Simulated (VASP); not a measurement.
# Y on the Ni site in Ni, part 2 of 4

How easily does Y on the Ni site form in Ni? The host is relaxed first, then a supercell is run with and without the defect.

VASP 6.6.1, plane waves and PAW; the level of theory is named at each step.

So far. Step 2 (Relax the host again, on a new basis): The start already met the threshold, so nothing moved.

**3. The perfect supercell**

This step: PBEsol, spin-polarised from a ferromagnetic start; plane waves and PAW (Ni) (VASP 6.6.1).

System of this step: Ni. It takes space group Fm-3m (No. 225, cubic). The conventional cell has a = 3.457 Å, b = 3.457 Å, c = 3.457 Å, α = 90.00°, β = 90.00°, γ = 90.00°. Nearest to Ni lie 12 Ni at 2.44 Å.

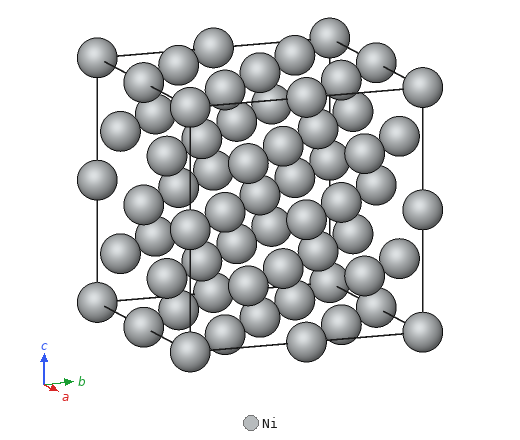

The cell of this step (nickel light grey). Some periodic images of atoms are drawn too.

The same cell, mesh and cutoff without the defect give the energy to subtract and, in a gapped host, the band edges to count from, so that most errors cancel.

Contents of INCAR:

```
SYSTEM = Ni
PREC = Normal
ENCUT = 300
EDIFF = 1E-05
NELM = 120
ISMEAR = 1
SIGMA = 0.2
LREAL = Auto
ALGO = Fast
GGA = PS
NBANDS = 192
ISPIN = 2
MAGMOM = 1 1 1 1 1 1 1 1 1 1 1 1 1 1 1 1 1 1 1 1 1 1 1 1 1 1 1 1 1 1 1 1
LASPH = .TRUE.
LMAXMIX = 4
LORBIT = 11
LWAVE = .FALSE.
LCHARG = .FALSE.
KPAR = 4
NCORE = 2
```

Contents of POSCAR:

```
Ni
1.0
    6.9143099468      0.0000000000      0.0000000000
    0.0000000000      6.9143099468      0.0000000000
    0.0000000000      0.0000000000      6.9143099468
Ni
32
Direct
    0.5000000000      0.0000000000      0.0000000000
    0.7500000000      0.2500000000      0.0000000000
    0.7500000000      0.0000000000      0.2500000000
    0.0000000000      0.0000000000      0.0000000000
    0.2500000000      0.2500000000      0.0000000000
    0.5000000000      0.5000000000      0.0000000000
    0.7500000000      0.7500000000      0.0000000000
    0.2500000000      0.0000000000      0.2500000000
    0.5000000000      0.2500000000      0.2500000000
    0.7500000000      0.5000000000      0.2500000000
    0.5000000000      0.0000000000      0.5000000000
    0.7500000000      0.2500000000      0.5000000000
    0.7500000000      0.0000000000      0.7500000000
    0.0000000000      0.5000000000      0.0000000000
    0.2500000000      0.7500000000      0.0000000000
    0.0000000000      0.2500000000      0.2500000000
    0.2500000000      0.5000000000      0.2500000000
    0.5000000000      0.7500000000      0.2500000000
    0.0000000000      0.0000000000      0.5000000000
    0.2500000000      0.2500000000      0.5000000000
    0.5000000000      0.5000000000      0.5000000000
    0.7500000000      0.7500000000      0.5000000000
    0.2500000000      0.0000000000      0.7500000000
    0.5000000000      0.2500000000      0.7500000000
    0.7500000000      0.5000000000      0.7500000000
    0.0000000000      0.7500000000      0.2500000000
    0.0000000000      0.5000000000      0.5000000000
    0.2500000000      0.7500000000      0.5000000000
    0.0000000000      0.2500000000      0.7500000000
    0.2500000000      0.5000000000      0.7500000000
    0.5000000000      0.7500000000      0.7500000000
    0.0000000000      0.7500000000      0.7500000000
```

Contents of KPOINTS:

```
Automatic mesh
0
Monkhorst-Pack
5 5 5
0 0 0
```

The projector-augmented-wave data sets are Ni (PBE family, release 64).

Started as:

```bash
mpirun -np 8 vasp_std
```

The log of the run:

```text
[banner, memory and clock lines left out]
running    8 mpi-ranks, on    1 nodes
 distrk:  each k-point on    2 cores,    4 groups
 distr:  one band on    2 cores,    1 groups

 POSCAR found type information on POSCAR Ni
 POSCAR found :  1 types and      32 ions
 [... a notice as in an earlier step ...]

 LDA part: xc-table for (Slater+PW92), standard interpolation
 POSCAR, INCAR and KPOINTS ok, starting setup
 FFT: planning ... GRIDC
 FFT: planning ... GRID_SOFT
 FFT: planning ... GRID
 WAVECAR not read
 entering main loop
       N       E                     dE             d eps       ncg     rms          rms(c)
DAV:   1     0.213337606962E+04    0.21334E+04   -0.92271E+04  7680   0.161E+03
DAV:   2     0.224294518436E+01   -0.21311E+04   -0.20534E+04  7680   0.388E+02
DAV:   3    -0.226251997325E+03   -0.22849E+03   -0.19275E+03  7728   0.155E+02
DAV:   4    -0.234620047544E+03   -0.83681E+01   -0.81393E+01  8104   0.337E+01
DAV:   5    -0.234780781033E+03   -0.16073E+00   -0.16055E+00  9760   0.401E+00    0.624E+01
RMM:   6    -0.204867343726E+03    0.29913E+02   -0.38673E+02  7718   0.867E+01    0.341E+01
RMM:   7    -0.197092839864E+03    0.77745E+01   -0.68845E+01  7701   0.407E+01    0.114E+01
RMM:   8    -0.196733568804E+03    0.35927E+00   -0.20512E+00  8030   0.302E+00    0.485E+00
RMM:   9    -0.196688677227E+03    0.44892E-01   -0.28245E-01  8265   0.181E+00    0.166E+00
RMM:  10    -0.196678117103E+03    0.10560E-01   -0.56382E-02  8433   0.470E-01    0.523E-01
RMM:  11    -0.196678328971E+03   -0.21187E-03   -0.16092E-02  7900   0.556E-01    0.300E-01
RMM:  12    -0.196678352074E+03   -0.23103E-04   -0.50942E-03  8763   0.204E-01    0.100E-01
RMM:  13    -0.196678484113E+03   -0.13204E-03   -0.15755E-03  8501   0.103E-01    0.847E-02
RMM:  14    -0.196678497703E+03   -0.13590E-04   -0.40331E-04  8143   0.654E-02    0.419E-02
RMM:  15    -0.196678513541E+03   -0.15838E-04   -0.12497E-04  6636   0.259E-02    0.143E-02
RMM:  16    -0.196678513463E+03    0.77809E-07   -0.12952E-05  4149   0.987E-03
   1 F= -.19667851E+03 E0= -.19666555E+03  d E =-.389020E-01  mag=    20.2162
```

Run time: 38 s. Hardware: 8 MPI ranks of AMD EPYC 9R45, shared host; peak memory 2.4 GiB; 4.5 min of CPU time.

Parts of OUTCAR (step 3):

```text
  LATTYP: Found a simple cubic cell.
 ALAT       =     6.9143099468

The static configuration has the point symmetry O_h .

 Found     10 irreducible k-points:

   k-points           NKPTS =     10   k-points in BZ     NKDIM =     10   number of bands    NBANDS=    192

   dimension x,y,z NGX =    30 NGY =   30 NGZ =   30
   dimension x,y,z NGXF=    60 NGYF=   60 NGZF=   60

   ENCUT  =  300.0 eV  22.05 Ry    4.70 a.u.   9.76  9.76  9.76*2*pi/ulx,y,z

   NELECT =     320.0000    total number of electrons

 E-fermi :   9.9471

 spin component 1
 k-point     1 :       0.0000    0.0000    0.0000
  band No.  band energies     occupation
    ...
    167       9.5157      1.00466
    168       9.5157      1.00466
    169       9.5158      1.00466
    170       9.5158      1.00466
    171       9.5158      1.00466
    172      11.0039     -0.00000
    173      11.0039     -0.00000
    174      11.0039     -0.00000
    175      11.0040     -0.00000
    176      11.0040     -0.00000
    ...

 k-point     2 :       0.2000    0.0000    0.0000
  band No.  band energies     occupation
    ...
    163       9.4436      1.00107
    164       9.5147      1.00457
    165       9.5147      1.00457
    166       9.5157      1.00466
    167       9.5157      1.00466
    168      10.0921      0.03172
    169      10.0923      0.03150
    170      10.0923      0.03150
    171      10.0923      0.03150
    172      10.3051     -0.01482
    ...

 k-point     3 :       0.4000    0.0000    0.0000
  band No.  band energies     occupation
    ...
    167       9.5156      1.00465
    168       9.7570      1.01925
    169       9.7570      1.01925
    170       9.7570      1.01923
    171       9.7570      1.01923
    172      10.3319     -0.01014
    173      10.5591     -0.00007
    174      10.5592     -0.00007
    175      10.5592     -0.00007
    176      10.5592     -0.00007
    ...

 k-point     4 :       0.2000    0.2000    0.0000
  band No.  band energies     occupation
    ...
    166       9.4435      1.00107
    167       9.4695      1.00188
    168       9.7554      1.02031
    169       9.7554      1.02028
    170       9.7649      1.01330
    171      10.2638     -0.02383
    172      10.2638     -0.02383
    173      10.2639     -0.02382
    174      10.2639     -0.02382
    175      10.8387     -0.00000
    ...

  Total        1.4164582      1.4164582      1.4164582      0.0000000      0.0000000      0.0000000
  in kB        6.8654311      6.8654311      6.8654311      0.0000000      0.0000000      0.0000000
  external PRESSURE =       6.8654311 kB  Pullay stress =       0.0000000 kB

  energy-cutoff  :      300.00
  volume of cell :      330.56
      direct lattice vectors                 reciprocal lattice vectors
     6.914309947  0.000000000  0.000000000     0.144627592  0.000000000  0.000000000
     0.000000000  6.914309947  0.000000000     0.000000000  0.144627592  0.000000000
     0.000000000  0.000000000  6.914309947     0.000000000  0.000000000  0.144627592

 POSITION                                       TOTAL-FORCE (eV/Angst)
 -----------------------------------------------------------------------------------
      3.45715      0.00000      0.00000         0.000000      0.000000     -0.000000
      5.18573      1.72858      0.00000        -0.000000      0.000000      0.000000
      5.18573      0.00000      1.72858        -0.000000      0.000000      0.000000
      0.00000      0.00000      0.00000         0.000000     -0.000000     -0.000000
      1.72858      1.72858      0.00000         0.000000      0.000000      0.000000
      3.45715      3.45715      0.00000         0.000000     -0.000000     -0.000000
      5.18573      5.18573      0.00000        -0.000000     -0.000000      0.000000
      1.72858      0.00000      1.72858         0.000000      0.000000     -0.000000
      3.45715      1.72858      1.72858        -0.000000      0.000000      0.000000
      5.18573      3.45715      1.72858        -0.000000      0.000000      0.000000
      3.45715      0.00000      3.45715         0.000000      0.000000      0.000000
      5.18573      1.72858      3.45715        -0.000000      0.000000      0.000000
      5.18573      0.00000      5.18573        -0.000000     -0.000000      0.000000
      0.00000      3.45715      0.00000        -0.000000     -0.000000     -0.000000
      1.72858      5.18573      0.00000         0.000000     -0.000000      0.000000
      0.00000      1.72858      1.72858        -0.000000      0.000000      0.000000
      1.72858      3.45715      1.72858         0.000000     -0.000000      0.000000
      3.45715      5.18573      1.72858         0.000000     -0.000000      0.000000
      0.00000      0.00000      3.45715        -0.000000      0.000000      0.000000
      1.72858      1.72858      3.45715         0.000000      0.000000      0.000000
      3.45715      3.45715      3.45715         0.000000      0.000000     -0.000000
      5.18573      5.18573      3.45715         0.000000     -0.000000     -0.000000
      1.72858      0.00000      5.18573         0.000000      0.000000     -0.000000
      3.45715      1.72858      5.18573        -0.000000      0.000000      0.000000
      5.18573      3.45715      5.18573        -0.000000     -0.000000     -0.000000
      0.00000      5.18573      1.72858        -0.000000     -0.000000      0.000000
      0.00000      3.45715      3.45715        -0.000000     -0.000000      0.000000
      1.72858      5.18573      3.45715        -0.000000     -0.000000      0.000000
      0.00000      1.72858      5.18573         0.000000     -0.000000     -0.000000
      1.72858      3.45715      5.18573         0.000000     -0.000000      0.000000
      3.45715      5.18573      5.18573         0.000000     -0.000000     -0.000000
      0.00000      5.18573      5.18573        -0.000000     -0.000000     -0.000000
 -----------------------------------------------------------------------------------
    total drift:                                0.000000      0.000000      0.000000

  FREE ENERGIE OF THE ION-ELECTRON SYSTEM (eV)
  ---------------------------------------------------
  free  energy   TOTEN  =      -196.6785134630 eV

  energy  without entropy=     -196.6396115128  energy(sigma->0) =     -196.66554615

 total charge
# of ion       s       p       d       tot
------------------------------------------
    1        0.524   0.553   8.323   9.400
    2        0.524   0.553   8.323   9.400
    3        0.524   0.553   8.323   9.400
    4        0.524   0.553   8.323   9.400
    5        0.524   0.553   8.323   9.400
    6        0.524   0.553   8.323   9.400
    7        0.524   0.553   8.323   9.400
    8        0.524   0.553   8.323   9.400
    9        0.524   0.553   8.323   9.400
   10        0.524   0.553   8.323   9.400
   11        0.524   0.553   8.323   9.400
   12        0.524   0.553   8.323   9.400
   13        0.524   0.553   8.323   9.400
   14        0.524   0.553   8.323   9.400
   15        0.524   0.553   8.323   9.400
   16        0.524   0.553   8.323   9.400
   17        0.524   0.553   8.323   9.400
   18        0.524   0.553   8.323   9.400
   19        0.524   0.553   8.323   9.400
   20        0.524   0.553   8.323   9.400
   21        0.524   0.553   8.323   9.400
   22        0.524   0.553   8.323   9.400
   23        0.524   0.553   8.323   9.400
   24        0.524   0.553   8.323   9.400
   25        0.524   0.553   8.323   9.400
   26        0.524   0.553   8.323   9.400
   27        0.524   0.553   8.323   9.400
   28        0.524   0.553   8.323   9.400
   29        0.524   0.553   8.323   9.400
   30        0.524   0.553   8.323   9.400
   31        0.524   0.553   8.323   9.400
   32        0.524   0.553   8.323   9.400
--------------------------------------------------
tot         16.780  17.688 266.329 300.797

 magnetization (x)
# of ion       s       p       d       tot
------------------------------------------
    1       -0.006  -0.024   0.667   0.637
    2       -0.006  -0.024   0.667   0.637
    3       -0.006  -0.024   0.667   0.637
    4       -0.006  -0.024   0.667   0.637
    5       -0.006  -0.024   0.667   0.637
    6       -0.006  -0.024   0.667   0.637
    7       -0.006  -0.024   0.667   0.637
    8       -0.006  -0.024   0.667   0.637
    9       -0.006  -0.024   0.667   0.637
   10       -0.006  -0.024   0.667   0.637
   11       -0.006  -0.024   0.667   0.637
   12       -0.006  -0.024   0.667   0.637
   13       -0.006  -0.024   0.667   0.637
   14       -0.006  -0.024   0.667   0.637
   15       -0.006  -0.024   0.667   0.637
   16       -0.006  -0.024   0.667   0.637
   17       -0.006  -0.024   0.667   0.637
   18       -0.006  -0.024   0.667   0.637
   19       -0.006  -0.024   0.667   0.637
   20       -0.006  -0.024   0.667   0.637
   21       -0.006  -0.024   0.667   0.637
   22       -0.006  -0.024   0.667   0.637
   23       -0.006  -0.024   0.667   0.637
   24       -0.006  -0.024   0.667   0.637
   25       -0.006  -0.024   0.667   0.637
   26       -0.006  -0.024   0.667   0.637
   27       -0.006  -0.024   0.667   0.637
   28       -0.006  -0.024   0.667   0.637
   29       -0.006  -0.024   0.667   0.637
   30       -0.006  -0.024   0.667   0.637
   31       -0.006  -0.024   0.667   0.637
   32       -0.006  -0.024   0.667   0.637
--------------------------------------------------
tot         -0.193  -0.757  21.342  20.392

[... 1 part as in an earlier step ...]

[... 11 further parts left out ...]
```

The magnetic state follows from one typed start and may not be the lowest.

Numbers from this step:

- electronic steps: 16
- electrons: 320
- free energy (TOTEN): -196.6785 eV
- energy at zero smearing: -196.6655 eV
- Fermi energy: 9.947 eV
- moment of the cell, from the last line of the log: 20.22 μB

Spin moment in the PAW sphere by element, in μB:

```
element  atoms   mean  spread (r.m.s.)  least  largest
     Ni     32  0.637            0.000  0.637    0.637
```

The atoms farthest from the mean of their element:

```
atom       x, y, z (Å)  spin moment in the PAW sphere (μB)
 Ni1  3.46, 0.00, 0.00                               0.637
 Ni2  5.19, 1.73, 0.00                               0.637
 Ni3  5.19, 0.00, 1.73                               0.637
 Ni4  0.00, 0.00, 0.00                               0.637
 Ni5  1.73, 1.73, 0.00                               0.637
 Ni6  3.46, 3.46, 0.00                               0.637
 Ni7  5.19, 5.19, 0.00                               0.637
 Ni8  1.73, 0.00, 1.73                               0.637
```

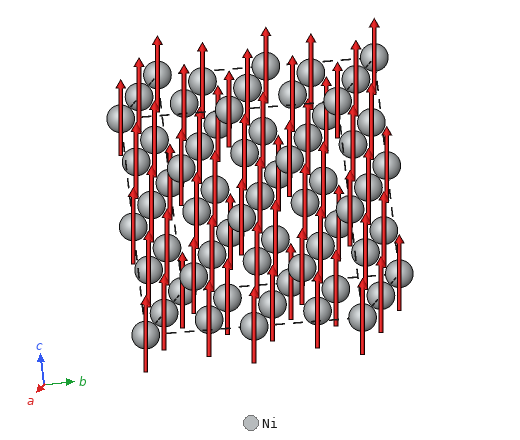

Spin moment in the PAW sphere as arrows, the longest 0.637 μB. Up and down stand for the sign. Arrows give size and sign along the axis of quantisation, drawn up and down the page. Some periodic images of atoms are drawn too.

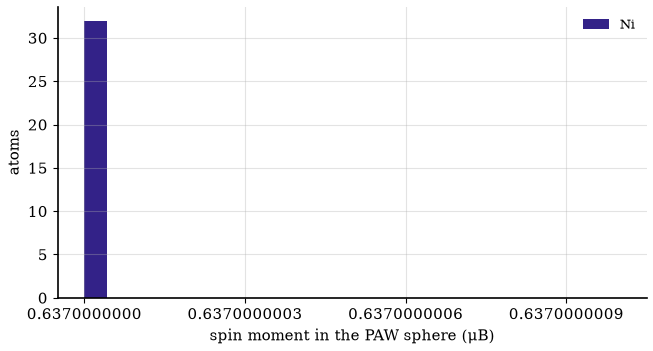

Spin moment in the PAW sphere as a stacked histogram.

The host is treated as a metal, as its relaxation found a gap under 0.3 eV or none, and only the neutral defect is run.

[end of part 2 of 4]

[Lines on the potential files, build, host, timing and source positions are cut from VASP's logs without a mark.]

[Logs are printed without paths, hosts, clocks, repeated set-up lines and the standing remarks that a program may print on its own settings, such as how far it seeks lower states.]

[Hosts, paths, dates, database ids (printed as entryN), source tags and the programs' standing remarks are cut or masked in the printed files.]

[Runs that stopped without an error message from VASP are left out.]

[In band tables of VASP the shares of atoms and orbitals are scaled to a sum of 1 inside the atoms' spheres.]
